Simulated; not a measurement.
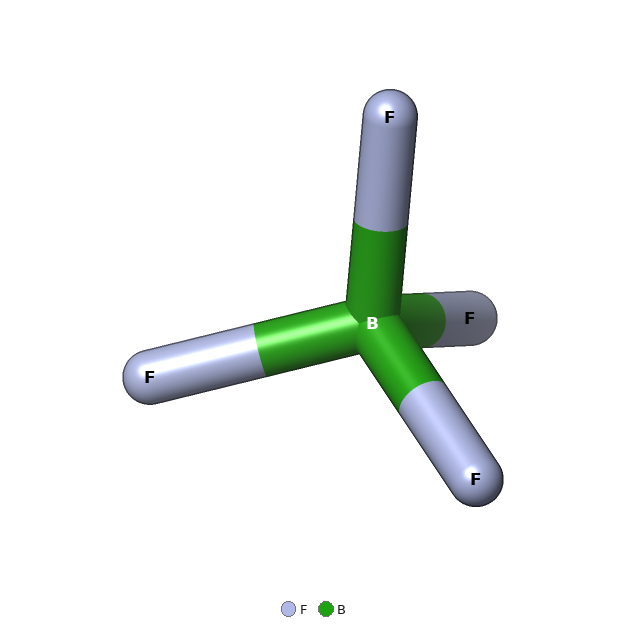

The species has charge −1 and is a spin singlet. The geometry was computed by an optimisation with PBE0-D4/def2-TZVPD. No frequency run is at hand to confirm it as a minimum. Method: RKS PBE0-D4/def2-TZVPPD.

### What is the HOMO energy (Kohn–Sham orbital)?

−4.76 eV.

Timing: the PBE0-D4/def2-TZVPPD run behind this (5 atoms in its input) took 2.7 s on 2 threads of Arm Neoverse V2. The host was shared with other jobs. The program was a development build.
